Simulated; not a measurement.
# Band gap in an electric field: 1T-ZnBr₂ bilayer, AB

Runs of 1T-ZnBr₂ bilayer, AB, by PBE; each point is a run of its own.

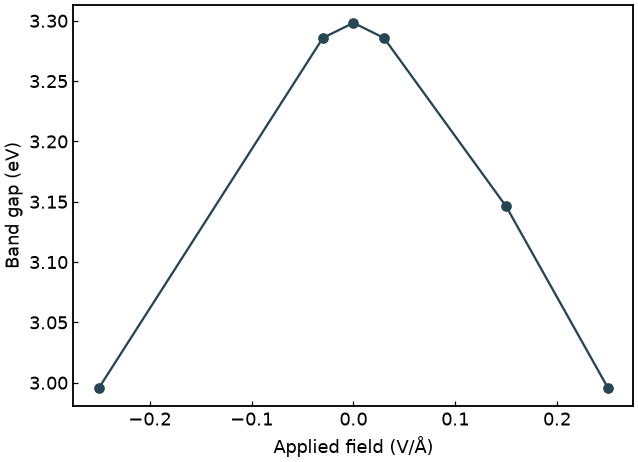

Without a field the gap is 3.30 eV; at -0.25 V/Å it is 3.00 eV.

Values given without a source come from calculations.

Wall times in the study that this comes from, which may hold more runs than are used here (PBE-D3(BJ), ZnBr2, 6 atoms, k-mesh 18×18×1, cutoff 420 eV), all on 4 threads of Arm Neoverse V1, shared host:

| run | runs | wall time |
| --- | --- | --- |
| SCF, bands and DOS | 2 | 30 to 31 s each |
| SCF and bands | 4 | 21 to 22 s each |
